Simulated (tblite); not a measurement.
## Molecular dynamics, with input and output: C2H6BFGe (part 1 of 2)

- system: C2H6BFGe
- method: GFN1-xTB, R-SCC (tblite 0.8.0)

The atoms were displaced at random from an optimised geometry.

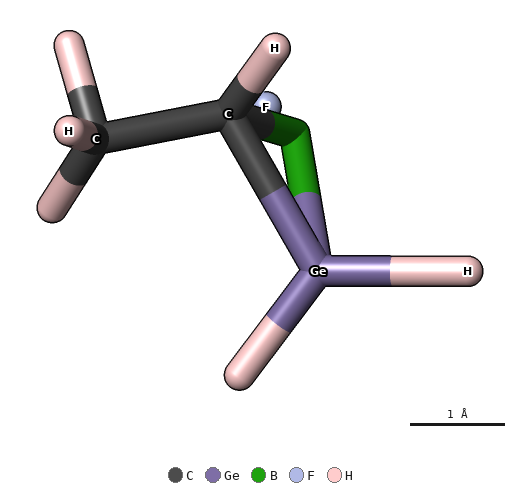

Figure 1. The starting structure (stick view, seen at a tilt). Sticks mark near contacts.

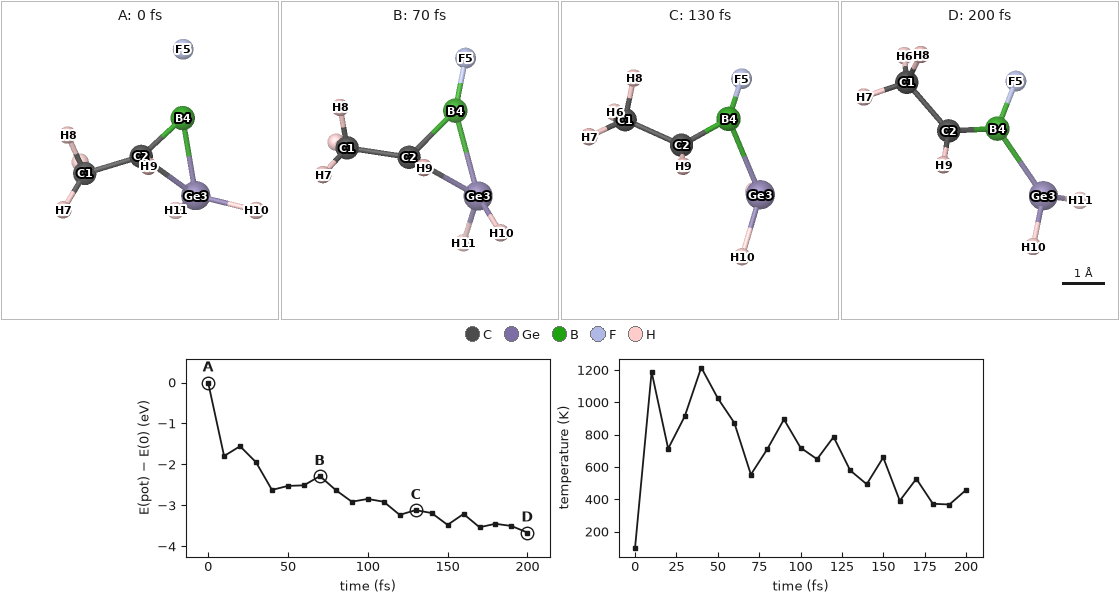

Figure 2. Frames of the molecular dynamics (ball-and-stick, seen at a tilt) above the curves, on which the letters mark them. The trajectory kept here has 21 frames over 200 fs. The temperature starts at 102 K, ranges from 102 to 1216 K and averages 546 K over the second half. The potential energy ends 3.661 eV below its first value. After an unweighted best fit of the last frame on the first, the root-mean-square displacement is 1.20 Å, and H11 has moved furthest (2.57 Å).

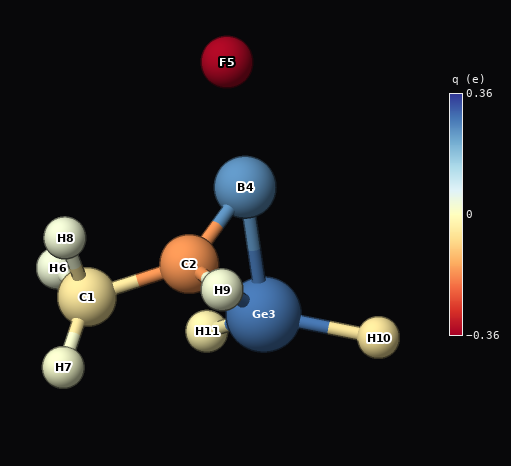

Figure 3. Mulliken charges, as the colour of each atom (ball-and-stick view, seen at a tilt; atoms are numbered from 1 in the order of the input). By element: C −0.17 to −0.05, Ge +0.28, B +0.24, F −0.34 and H −0.05 to +0.03 e.

The input that produced these results follows, with the program's output.

The input (calc.py):
```python
# GFN1-xTB molecular dynamics with ASE
import json
import numpy as np
from ase import Atom, Atoms
from tblite.ase import TBLite
from ase.units import Hartree
from ase.units import Debye
from ase import units
from ase.md.velocitydistribution import MaxwellBoltzmannDistribution, Stationary, ZeroRotation
from ase.md.bussi import Bussi

atoms = Atoms([
    Atom("C", (-1.076813, -0.734976, 0.612291)),
    Atom("C", (-0.102648, 0.391780, 0.452145)),
    Atom("Ge", (1.514676, -0.317897, -0.358257)),
    Atom("B", (0.306030, 1.181922, -0.729980)),
    Atom("F", (-0.511531, 2.015021, -2.114828)),
    Atom("H", (-1.307442, -1.175544, -0.421199)),
    Atom("H", (-1.096483, -1.312493, 1.610463)),
    Atom("H", (-1.900632, 0.042213, 0.722864)),
    Atom("H", (0.161911, 0.861754, 1.419286)),
    Atom("H", (2.954959, 0.386174, -0.029238)),
    Atom("H", (1.274997, -1.472109, -1.141829)),
])
start = atoms.get_positions()

atoms.calc = TBLite(method="GFN1-xTB", verbosity=0)
MaxwellBoltzmannDistribution(atoms, temperature_K=100, rng=np.random.default_rng(23))
Stationary(atoms)
ZeroRotation(atoms)
dyn = Bussi(atoms, timestep=0.5 * units.fs, temperature_K=100, taut=50 * units.fs, rng=np.random.default_rng(23), trajectory="md.traj", logfile="-", loginterval=20)
dyn.run(400)
print(f"E: {atoms.get_potential_energy() / Hartree:.6f} Eh")
print(f"Dipole: {np.linalg.norm(atoms.get_dipole_moment()) / Debye:.4f} D")
print("Charges:", np.round(atoms.get_charges(), 4))
print("Final positions (angstrom):")
for a in atoms:
    print(f"{a.symbol:<2} {a.x:12.6f} {a.y:12.6f} {a.z:12.6f}")
json.dump(dict(energy=atoms.get_potential_energy(), forces=atoms.get_forces().tolist(), dipole=atoms.get_dipole_moment().tolist(), charges=atoms.get_charges().tolist(),
               symbols=atoms.get_chemical_symbols(), start=start.tolist(), final=atoms.positions.tolist()), open("results.json", "w"))
```

Launched with:
```bash
python calc.py
```

Output:
```
Time[ps]      Etot[eV]     Epot[eV]     Ekin[eV]    T[K]
0.0000        -422.1657    -422.3102       0.1445   101.7
0.0100        -422.4136    -424.1042       1.6906  1189.0
0.0200        -422.8496    -423.8644       1.0148   713.7
0.0300        -422.9572    -424.2559       1.2987   913.3
0.0400        -423.2024    -424.9313       1.7289  1215.9
0.0500        -423.3744    -424.8329       1.4585  1025.8
0.0600        -423.5777    -424.8193       1.2415   873.2
0.0700        -423.8059    -424.5930       0.7870   553.5
0.0800        -423.9235    -424.9363       1.0128   712.3
0.0900        -423.9459    -425.2184       1.2725   895.0
0.1000        -424.1273    -425.1513       1.0239   720.1
0.1100        -424.2967    -425.2190       0.9223   648.7
0.1200        -424.4216    -425.5397       1.1181   786.4
0.1300        -424.5997    -425.4238       0.8241   579.6
0.1400        -424.7926    -425.4948       0.7021   493.8
0.1500        -424.8463    -425.7838       0.9375   659.4
0.1600        -424.9606    -425.5172       0.5566   391.5
0.1700        -425.0921    -425.8417       0.7496   527.2
0.1800        -425.2273    -425.7574       0.5301   372.8
0.1900        -425.2871    -425.8105       0.5235   368.2
0.2000        -425.3209    -425.9715       0.6506   457.6
E: -15.654162 Eh
Dipole: 4.6717 D
Charges: [-0.0484 -0.1674  0.2811  0.2446 -0.3434  0.0324  0.0171  0.0294  0.0281
 -0.0498 -0.0237]
Final positions (angstrom):
C     -2.422624     0.224795     0.659325
C     -0.877453     0.062206     0.698643
Ge     1.942382    -0.133763    -0.628144
B     -0.012050     0.483727    -0.340062
F     -0.426254     1.180822    -1.500707
H     -2.851370     0.179476    -0.385851
H     -2.952643    -0.529869     1.314087
H     -2.684574     1.233727     1.063365
H     -0.454533    -0.225200     1.652370
H      2.549278    -0.686123     0.641841
H      2.735877    -0.208474    -1.933053
```

Trajectory as extended XYZ (Å, eV, eV/Å), 21 frames, from step=0 to step=400:
```
11
Properties=species:S:1:pos:R:3:forces:R:3 step=0 time_fs=0.0 energy=-422.31025 temperature=101.7
C    -1.0768   -0.7350    0.6123   -3.6834   2.1256   0.0924
C    -0.1027    0.3918    0.4521    0.7675  -0.9740   2.8623
Ge    1.5147   -0.3179   -0.3583    3.5184   2.1513   0.2455
B     0.3060    1.1819   -0.7300   -0.7105   2.3076  -4.3252
F    -0.5115    2.0150   -2.1148    1.0620  -1.6423   2.6499
H    -1.3074   -1.1755   -0.4212    0.5514  -0.2732   1.8444
H    -1.0965   -1.3125    1.6105    0.4983   0.4102  -2.0005
H    -1.9006    0.0422    0.7229   -0.6563  -1.7477   0.1778
H     0.1619    0.8618    1.4193   -0.3387   0.0067  -0.2564
H     2.9550    0.3862   -0.0292   -1.1890  -1.1836  -0.3031
H     1.2750   -1.4721   -1.1418    0.1802  -1.1806  -0.9872
11
Properties=species:S:1:pos:R:3:forces:R:3 step=20 time_fs=10.0 energy=-424.10416 temperature=1189.0
C    -1.1714   -0.6589    0.6298   -1.3349  -3.6718   0.6749
C    -0.1189    0.3880    0.4805   -0.1366   1.0366  -0.8841
Ge    1.5352   -0.3187   -0.3628   -0.9113   1.0446  -1.1284
B     0.2918    1.2537   -0.8981   -1.0536  -0.1461  -1.4631
F    -0.5032    1.9963   -2.0492    1.5488  -1.8361   2.9263
H    -1.1747   -1.4542   -0.2042   -0.1281   1.4888   0.3976
H    -0.8317   -1.4105    1.4678   -0.6851   1.5659  -0.7824
H    -2.2621   -0.4065    0.8285    1.4174   0.1691  -0.2167
H     0.0010    0.9117    1.4308    0.2073   0.1927  -0.0623
H     2.8296    0.0273    0.1762    0.8450  -0.0863   0.3219
H     1.3634   -1.5607   -1.1894    0.2311   0.2425   0.2163
11
Properties=species:S:1:pos:R:3:forces:R:3 step=40 time_fs=20.0 energy=-423.86445 temperature=713.7
C    -1.2998   -0.6944    0.6590    1.7965   0.5879   0.4302
C    -0.1470    0.4383    0.4640   -1.2898  -0.2882  -2.3963
Ge    1.5519   -0.3039   -0.3752   -0.1709   0.6602  -0.7774
B     0.2382    1.2870   -1.1239    4.5076  -5.6754   6.6697
F    -0.4481    1.9170   -1.8899   -3.7830   3.4117  -4.1954
H    -1.1846   -1.2884   -0.2605   -0.4286  -0.2390   0.5313
H    -0.8177   -1.1835    1.5332   -0.8180  -0.4950  -0.5780
H    -2.3768   -0.5374    0.8984    0.9747   0.6785  -0.3611
H    -0.0205    1.0595    1.3320    0.1025   0.2349   0.4077
H     2.9011   -0.4080    0.3614   -0.4949   0.3353  -0.2236
H     1.6209   -1.6376   -1.1981   -0.3963   0.7891   0.4929
11
Properties=species:S:1:pos:R:3:forces:R:3 step=60 time_fs=30.0 energy=-424.25587 temperature=913.3
C    -1.2929   -0.6799    0.6855   -0.8120   2.6235  -0.8896
C    -0.2386    0.4711    0.3244    0.8138  -3.2352   0.4850
Ge    1.5634   -0.2765   -0.3927    2.5575  -1.1053   2.1508
B     0.3660    1.0297   -0.9918   -3.9575   3.8601  -2.2364
F    -0.4750    1.9126   -1.8291    1.9620  -1.6553   1.0732
H    -1.4871   -1.3075   -0.1613    0.1070  -0.3093  -0.7516
H    -1.1960   -1.3498    1.5210    0.7639   0.2599   0.5845
H    -2.1879   -0.0613    0.8144   -0.3973  -0.5455   0.3180
H    -0.0179    1.1179    1.1488   -0.0184   0.4204   0.6543
H     2.8125   -0.5819    0.5224   -0.6724   0.7273  -0.6137
H     1.5180   -1.5077   -1.1269   -0.3466  -1.0406  -0.7744
11
Properties=species:S:1:pos:R:3:forces:R:3 step=80 time_fs=40.0 energy=-424.93130 temperature=1215.9
C    -1.3450   -0.5599    0.6562   -1.5382   0.4081   1.0811
C    -0.2631    0.3330    0.2633    2.1049   0.5532   0.4307
Ge    1.5931   -0.2688   -0.3970   -1.7691  -0.6120  -1.7997
B     0.2444    1.0262   -0.9905   -0.7963   0.6210  -0.5505
F    -0.4386    1.8609   -1.7519    0.1981   0.4709  -0.7775
H    -1.6089   -1.2225   -0.0997   -0.4335  -1.3532  -1.5012
H    -1.0719   -1.1123    1.5211    0.2107  -0.7083   0.9186
H    -2.2356    0.0020    0.9179   -0.3833   0.2160   0.0449
H    -0.1243    1.1155    1.0165    0.1862   0.1600   0.3669
H     2.6665   -0.2823    0.4998    1.6505  -0.1669   1.2367
H     1.2073   -1.5180   -1.2222    0.5700   0.4111   0.5498
11
Properties=species:S:1:pos:R:3:forces:R:3 step=100 time_fs=50.0 energy=-424.83293 temperature=1025.8
C    -1.4986   -0.5120    0.6698    1.8338   0.9214  -0.0064
C    -0.1761    0.2393    0.2696   -2.3080   0.5567   1.7898
Ge    1.6222   -0.2688   -0.4053    0.5977   0.3621  -0.5097
B     0.1123    1.0102   -0.9612    1.0515   0.2034  -0.9462
F    -0.4313    1.8886   -1.7666   -0.1104   0.2943  -0.4846
H    -1.6987   -1.2028   -0.0796   -0.6314  -1.3059  -1.3129
H    -1.1300   -0.9939    1.5127   -0.0065  -1.5048   1.8000
H    -2.3748    0.0173    0.9653   -0.3880   0.9805  -0.2121
H    -0.0938    1.0662    1.0085    0.3278  -0.2046   0.1166
H     2.8225   -0.1194    0.6259   -0.9213  -0.4467  -0.6403
H     1.2758   -1.5935   -1.0783    0.5547   0.1436   0.4058
11
Properties=species:S:1:pos:R:3:forces:R:3 step=120 time_fs=60.0 energy=-424.81927 temperature=873.2
C    -1.5761   -0.5297    0.7228    0.7136   1.1918  -1.2327
C    -0.2208    0.1872    0.3892    0.0779  -0.2069  -0.0492
Ge    1.6504   -0.2638   -0.4226    0.1981   0.0416   0.1276
B     0.1223    0.9343   -0.9310   -1.3162   2.2635  -0.9716
F    -0.4633    1.9717   -1.8452    1.4439  -2.7539   1.9750
H    -1.9117   -1.1952   -0.0506    0.2059  -0.1609  -0.9552
H    -1.6705   -1.1507    1.5678    0.5148  -0.1770   1.5157
H    -2.2653    0.2868    0.7336   -0.9238   0.3575   0.4164
H     0.1618    0.8954    1.1758   -0.5934  -0.5002  -0.2532
H     2.7130   -0.2528    0.6546   -0.2136   0.3909  -0.0763
H     1.7030   -1.6908   -0.7772   -0.1071  -0.4463  -0.4963
11
Properties=species:S:1:pos:R:3:forces:R:3 step=140 time_fs=70.0 energy=-424.59297 temperature=553.5
C    -1.6445   -0.5016    0.7346   -0.4621   1.2991  -0.8964
C    -0.2801    0.1062    0.4970    1.7151   1.3459  -1.8983
Ge    1.6735   -0.2626   -0.4411   -1.4486  -0.4405  -0.5391
B     0.0566    1.0395   -0.9939    0.6986  -1.7134   3.4679
F    -0.4316    1.9295   -1.8334    0.0751  -0.5620  -0.0447
H    -1.8942   -1.0671   -0.1661   -0.2139  -0.6079   0.6276
H    -1.8000   -0.9328    1.7107    0.4083  -0.8507  -0.0564
H    -2.3504    0.3328    0.7478   -0.2610   0.1976  -0.1258
H     0.1043    0.6253    1.4080   -0.3179   0.0591  -0.6742
H     2.5713   -0.0911    0.7162    0.2324   0.4213   0.3018
H     2.0580   -1.7598   -0.7551   -0.4260   0.8516  -0.1625
```

Time and hardware: the tblite run behind this (11 atoms in its input) took 3.9 s (wall time) on one thread of Intel Xeon Platinum 8259CL (Skylake/Cascade Lake). The host was shared, so the time is rough.
